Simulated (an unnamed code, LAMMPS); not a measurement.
# Glassy 54SiO2-18MgO-26ZnO-3NiO (mol %) (99 atoms): a short ab initio trajectory, part 3 of 3

How do the atoms of glassy 54SiO2-18MgO-26ZnO-3NiO (mol %) (99 atoms) move, and what local order do they keep?

unnamed code; Kohn-Sham DFT, revPBE, PAW (set soft_2), plane waves.

The cell: 21 Si, 7 Mg, 10 Zn, 1 Ni and 60 O. The quench rate of 10 K/ps is many orders above laboratory rates. The starting topology of bonds comes from the classical model. Without a Hubbard term or exact exchange, open shells on Ni are likely too delocalised. The Brillouin zone is sampled at Γ only, in a cell whose shortest periodic width is 11 Å.

So far, density (g/cm³): step 4 (structure statistics late in the run) 3.09.

## 5. Single point at the last frame (continued)

Löwdin charges by element and coordination (they lack the spilled electrons, 0.070 e an atom on average):

```csv
element,coordination,atoms,mean charge (e),spread,least,most
Mg,all,7,1.65,0.0184,1.62,1.68
Mg,3,1,1.68,0,1.68,1.68
Mg,4,4,1.63,0.007,1.62,1.64
Mg,5,2,1.65,6.0e-4,1.65,1.65
Ni,all,1,1.16,0,1.16,1.16
O,all,60,-0.932,0.123,-1.27,-0.770
O,2,29,-0.847,0.0838,-1.04,-0.770
O,3,25,-0.981,0.0738,-1.08,-0.823
O,4,6,-1.14,0.0916,-1.27,-1.05
Si,all,21,1.69,0.0565,1.56,1.80
Zn,all,10,1.47,0.0226,1.44,1.51
Zn,3,3,1.48,0.0114,1.47,1.50
Zn,4,4,1.46,0.0216,1.44,1.50
Zn,5,3,1.47,0.0281,1.44,1.51
```

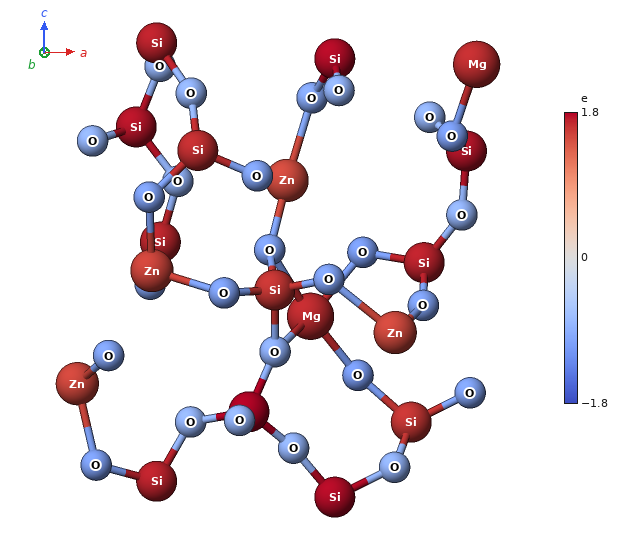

Atoms coloured by Löwdin charge. Drawn is a slice 5 Å thick, seen along the normal of the ac plane.

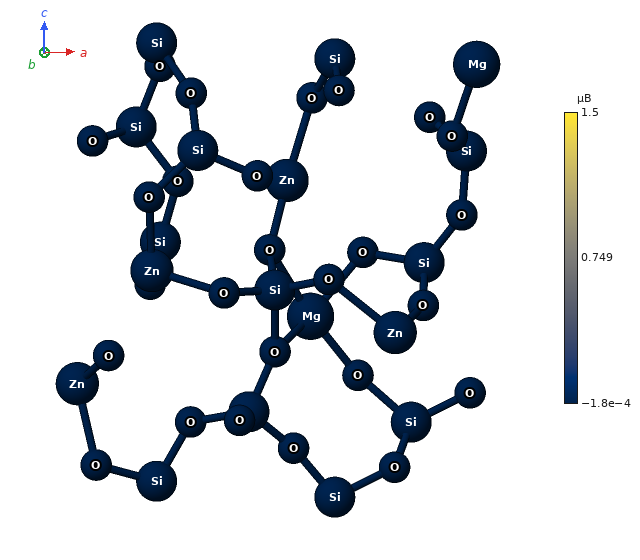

Atoms coloured by their magnetic moment. Drawn is a slice 5 Å thick, seen along the normal of the ac plane.

Magnetic moments by element and coordination:

```csv
element,coordination,atoms,mean moment (μB),spread,least,most
Mg,all,7,0,0,0,0
Mg,3,1,0,0,0,0
Mg,4,4,0,0,0,0
Mg,5,2,0,0,0,0
Ni,all,1,1.50,0,1.50,1.50
O,all,60,0.005,0.0199,-2.0e-4,0.137
O,2,29,9.0e-4,0.0026,-1.0e-4,0.0137
O,3,25,0.0055,0.015,-1.0e-4,0.0624
O,4,6,0.023,0.051,-2.0e-4,0.137
Si,all,21,2.0e-4,4.0e-4,0,0.0015
Zn,all,10,5.0e-4,7.0e-4,0,0.002
Zn,3,3,2.0e-4,3.0e-4,0,6.0e-4
Zn,4,4,7.0e-4,7.0e-4,0,0.0015
Zn,5,3,7.0e-4,9.0e-4,0,0.002
```

Density of states as counts of states in windows of 1 eV (from the Fermi level), total and the larger projections:

```csv
from (eV),to (eV),total up,total down,O p,Zn d,Si p
-14,-11,0.0,0.0,0.0,0.0,0.0
-11,-10,2.8,2.8,3.7,0.0,0.2
-10,-9,6.5,6.5,8.6,0.1,0.8
-9,-8,7.0,7.0,9.7,0.4,1.4
-8,-7,13.1,13.1,17.5,3.2,3.4
-7,-6,32.9,32.6,26.5,32.4,3.6
-6,-5,41.3,41.2,33.3,41.3,3.4
-5,-4,33.8,33.5,47.7,11.5,3.0
-4,-3,35.7,35.5,60.7,4.3,1.8
-3,-2,33.2,33.2,58.5,3.2,1.1
-2,-1,25.9,23.1,41.4,2.4,0.6
-1,0,2.8,4.6,4.9,0.3,0.1
0,1,0.0,1.7,0.3,0.0,0.0
1,2,0.9,1.2,0.2,0.0,0.0
2,3,0.1,0.2,0.0,0.0,0.0
3,4,4.7,4.6,1.6,0.1,0.6
4,5,7.1,6.9,1.9,0.1,1.7
```

Between -26 and -14 eV lie 120 more states.

The stored curve holds about 588 of the 652 electrons; the rest, give or take the few that broadening carries across the Fermi level, lie in deeper levels below its range.

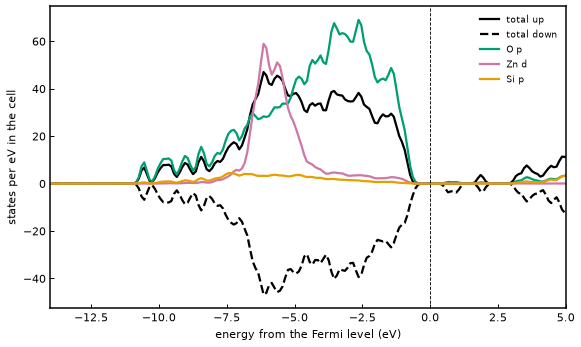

Total and projected density of states, with the broadening of the input. Down spins are drawn downwards.

The levels nearest the highest filled one (over half full), pooled over k-points and spins:

```csv
level less the highest filled one (eV),occupation
-0.278,1
-0.264,1
-0.206,1
-0.160,1
-0.147,1
0,1
1.35,0
1.64,0
2.54,0
2.58,0
3.89,0
3.92,0
```

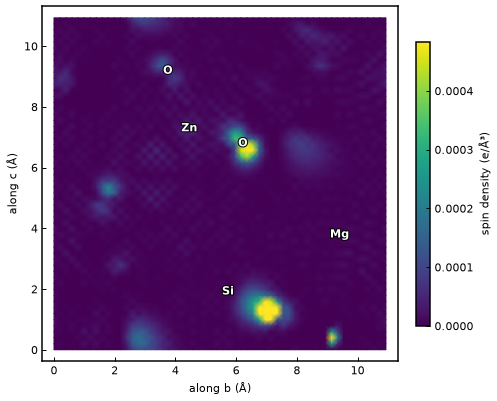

Spin density in the bc plane at fractional x = 0.211, with atoms of Si and Mg and Zn and O within 0.2 Å of it. The map starts off the cell's origin, so that atoms lie inside it.

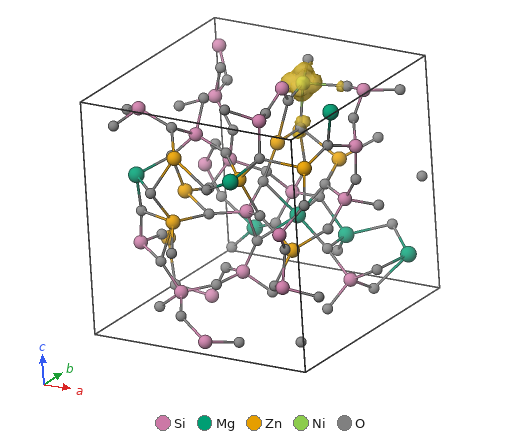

Surface of spin density = 0.16 e/Å³, which holds about 70 % of the integral of its size. Bonds to atoms that aren't drawn are left out.

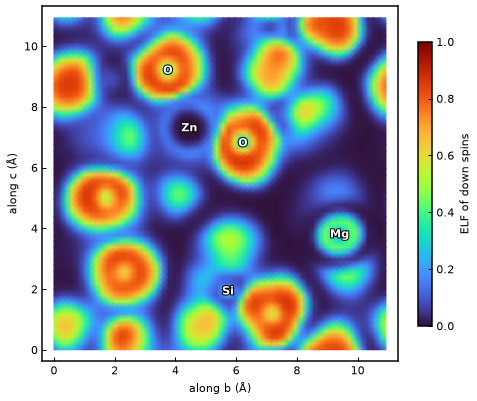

ELF of down spins in the bc plane at fractional x = 0.211, with atoms of Si and Mg and Zn and O within 0.2 Å of it. It is the smooth field of the valence electrons, not physical close to the nuclei. The map starts off the cell's origin, so that atoms lie inside it.

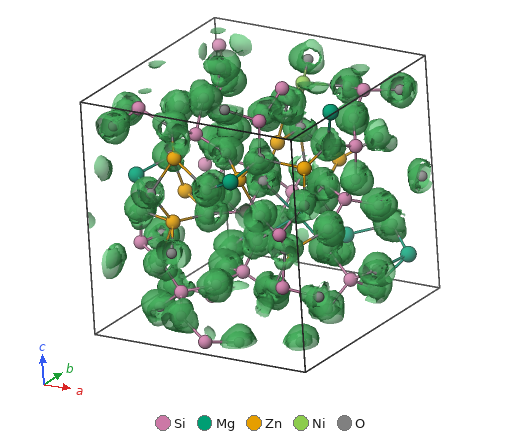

Surface of ELF of down spins = 0.8. Bonds to atoms that aren't drawn are left out.

Mean Löwdin charges: Mg +1.65, Ni +1.16, O -0.93, Si +1.69, Zn +1.47 e (they miss 1.1 % of the electrons, so they add up to more than the cell's charge). The cell holds a total moment of 2 μB.

Local excerpt of 14 atoms (numbers count through the whole input) about O68, which has 4 bonded neighbours where the commonest count for O is 2; x, y, z are measured from there.

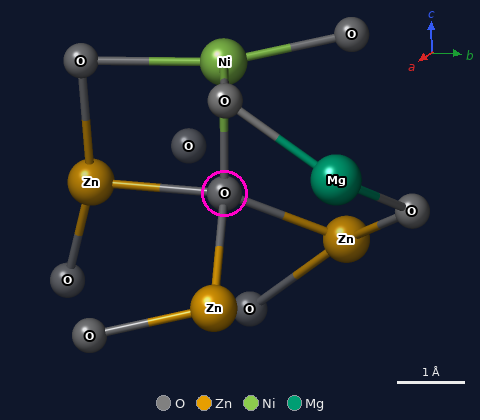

The atoms of the table, within 3.2 Å (arrows a, b, c point along x, y, z); some may hide others; the central atom is ringed.

```csv
atom,x,y,z,distance (Å),bonds,Löwdin charge (e),moment (μB),Fx,Fy,Fz (eV/Å)
O68,0.00,0.00,0.00,0.00,4,-1.11,0.14,0.75,0.27,0.47
Zn33,-1.07,1.54,-0.87,2.07,5,1.44,0.00,-0.06,-0.10,-0.29
Zn35,0.13,-2.08,0.07,2.09,3,1.47,0.00,0.11,0.75,0.89
Ni39,0.20,0.11,2.09,2.10,4,1.16,1.50,0.31,-0.20,-0.59
Zn36,1.66,0.40,-1.35,2.18,4,1.44,0.00,-0.59,-0.31,0.03
O64,-1.74,-0.29,-2.24,2.85,3,-0.84,0.01,-1.22,-0.76,1.61
O51,-2.55,-1.51,0.01,2.96,2,-0.81,0.00,0.15,-0.06,3.02
O62,2.04,0.81,1.99,2.96,3,-0.94,0.06,-0.46,0.37,-0.46
O81,0.76,-1.97,2.12,2.99,3,-0.94,0.02,-0.21,0.27,-0.39
O83,0.14,3.06,-0.04,3.06,4,-1.27,0.00,-0.14,0.18,-0.20
O42,2.07,-1.44,-1.79,3.09,3,-1.04,0.00,0.23,-0.30,0.57
O71,-0.63,1.86,2.43,3.13,3,-0.96,0.04,-0.30,0.50,0.30
O75,-0.34,-2.68,-1.61,3.14,3,-0.99,0.00,0.05,-1.96,-2.30
Mg23,1.81,2.47,0.81,3.17,4,1.62,0.00,-0.62,-0.18,0.56
```

The column of bonds counts only the pairs O-Si within 2.16 Å, O-Zn within 2.43 Å, O-Mg within 2.48 Å, O-Ni within 2.53 Å; other neighbours, such as metal atoms beside each other in a compound, aren't counted, and periodic images can show an atom twice.

## 6. Results

```
mean temperature, second half                                : 423.9 K
temperature swing, second half                               : 14.25 K
slope of the conserved energy against time, by least squares : -0.2685 meV/atom/ps
free energy per atom                                         : -1011.6357 eV/atom
pressure                                                     : 1.992 GPa
r.m.s. force component                                       : 0.8672 eV/Å
gap (highest filled to lowest empty level)             : 1.346 eV
wall time of the 2 DFT runs                                  : 5.8 min
```

What this shows: Over the second half of 90 fs the temperature averages 424 K with swings of 14 K r.m.s. The conserved energy stays within 0.15 meV/atom, peak to peak. The mean temperature of 424 K lies well off the 300 K of the input, so the thermostat hasn't yet brought the run to equilibrium. The count of bonds goes from 154 in the first frame to 157 in the last, by one set of cutoffs: 1 pairs passed out of them and 4 came within. The run spans 0.09 ps, too short for its means to be equilibrium values. With the cutoffs above, 57 % of Mg atoms have 4, all Ni atoms have 4, 48 % of O atoms have 2 and all Si atoms have 4 bonded neighbours. Counting bonds to Si alone, not to Ni and Zn, 45 % of the oxygens join two of these atoms and 50 % one; 5 % join none.

The highest filled and lowest empty levels differ by 1.35 eV (at Γ alone); a semilocal functional tends to put such gaps too low. In a disordered cell it changes from sample to sample, and tail or defect levels can set it. The cell holds a total moment of 2 μB.

What to keep in mind: The network of bonds at the start is that of the classical potential that made the cell; in DFT 1 of its 154 bonded pairs passed out of the cutoffs and 4 came within them. The run was spin polarised, started with a moment on one atom, ending at 2.0 μB in the cell; that starting order needn't be the real material's, and it bears on forces, charges and levels. With open d shells in the cell, the gap can be one between d levels of these ions, not the gap of the host. The pressure of 2.0 GPa is that of one thermal frame at a volume set beforehand, without the kinetic term.

Wall times in the study that this comes from, which may hold more runs than are used here (Mg7Zn10Si21NiO60, 99 atoms), on shared hosts:

| program | run | level | k-mesh | cutoff | hardware | wall time |
| --- | --- | --- | --- | --- | --- | --- |
| unnamed code | dynamics of 90 steps | revPBE, spin-polarised | 1×1×1 | 420 eV | 8 threads of AMD EPYC 9R45 (Zen 5) | 5.5 min |
| unnamed code | SCF and DOS | revPBE, spin-polarised | 1×1×1 | 420 eV | 8 threads of AMD EPYC 9R45 (Zen 5) | 16 s |

[Logs are printed without paths, hosts, clocks, repeated set-up lines and the standing remarks that a program may print on its own settings, such as how far it seeks lower states.]

[Hosts, paths, dates, database ids (printed as entryN), source tags and the programs' standing remarks are cut or masked in the printed files.]
